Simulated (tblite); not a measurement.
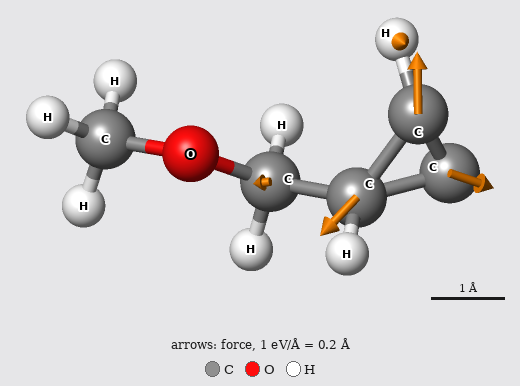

Starting geometry of C5H7O (multiplicity 2) with the computed forces as orange arrows. A ball-and-stick model, seen at a tilt.

These are results of GFN2-xTB geometry optimisation, gas phase in tblite 0.8.0, not measurements. 

### Is this structure relaxed? If not, where do the atoms go?

It isn't relaxed: the largest force vector, on a C atom, is 4.33 eV/Å. The final displacements follow the starting forces only in part (cosine between the two patterns 0.30). The atom that moves furthest after the best rigid fit is an H atom (0.68 Å). Largest moves by element: H 0.68 Å, C 0.28 Å, O 0.08 Å. Among the contacts that change: C–C 1.498 → 1.585 Å, C–C 1.404 → 1.484 Å, C–H 1.092 → 1.061 Å, C–C 1.475 → 1.502 Å. Among the angles between lasting bonds that change: C–C–H 124.5° → 158.8°, C–C–H 121.4° → 140.0°, C–C–C 52.4° → 49.3°. After 79 geometry steps the energy has fallen by 20.5 kcal/mol.

Run time: the GFN2-xTB geometry optimisation behind this (13 atoms in its input) took 0.28 s on one thread of Intel Xeon Platinum 8581C, with a peak memory of 0.18 GiB. The host was shared with other jobs.
